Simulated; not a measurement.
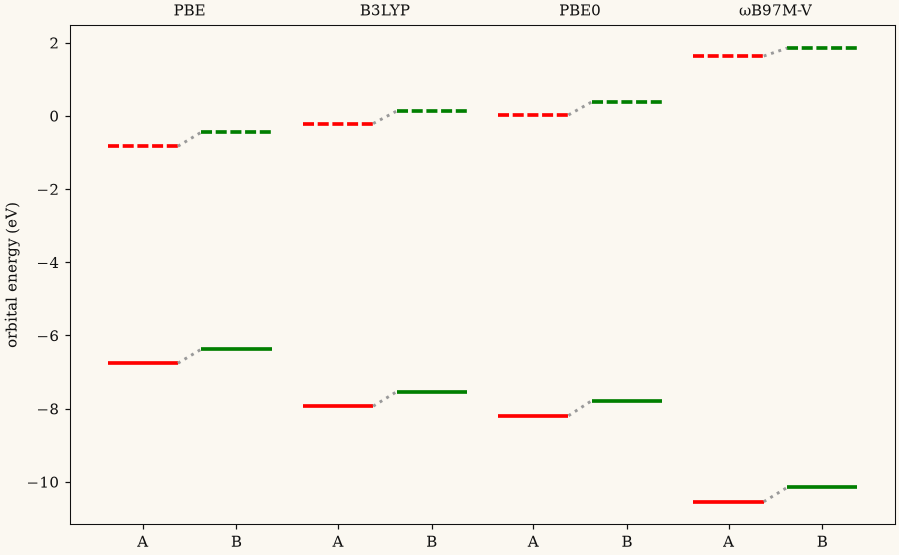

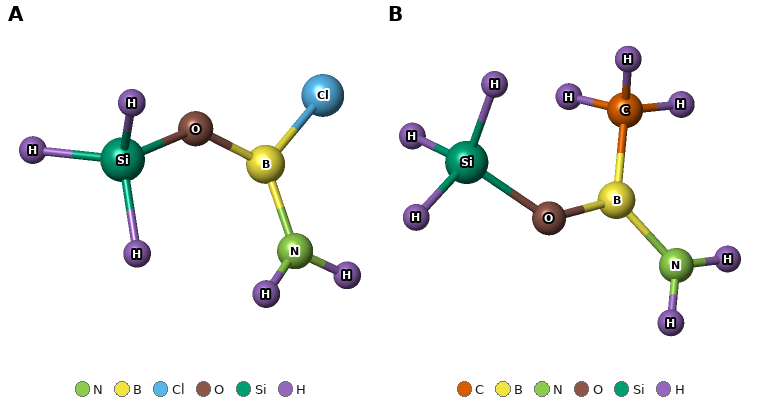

One change: A, BSiNH₅OCl (SMILES NB(Cl)O[SiH3]), becomes B, CH₈BNOSi (SMILES CB(N)O[SiH3]). Cl on B is replaced by CH₃. HOMO (solid) and LUMO (dashed) computed in def2-TZVPP at PBE0-D4/def2-TZVP geometries, both minima by their frequencies, gas phase. Empty levels above zero depend strongly on the basis.

What does the change do to HOMO and LUMO?

PBE: the HOMO rises by 0.38 eV, the LUMO rises by 0.38 eV, and the separation goes from 5.93 to 5.93 eV. B3LYP: the HOMO rises by 0.40 eV, the LUMO rises by 0.34 eV, and the separation goes from 7.72 to 7.67 eV. PBE0: the HOMO rises by 0.41 eV, the LUMO rises by 0.36 eV, and the separation goes from 8.22 to 8.16 eV. ωB97M-V: the HOMO rises by 0.39 eV, the LUMO rises by 0.22 eV, and the separation goes from 12.18 to 12.00 eV.

Do the functionals agree on the effect?

They agree on the direction for both levels; the HOMO shift lies between 0.38 and 0.41 eV and the LUMO shift between 0.22 and 0.38 eV, while the separations themselves differ by up to 6.2 eV between functionals.

Caveats: one conformer of each flexible molecule.
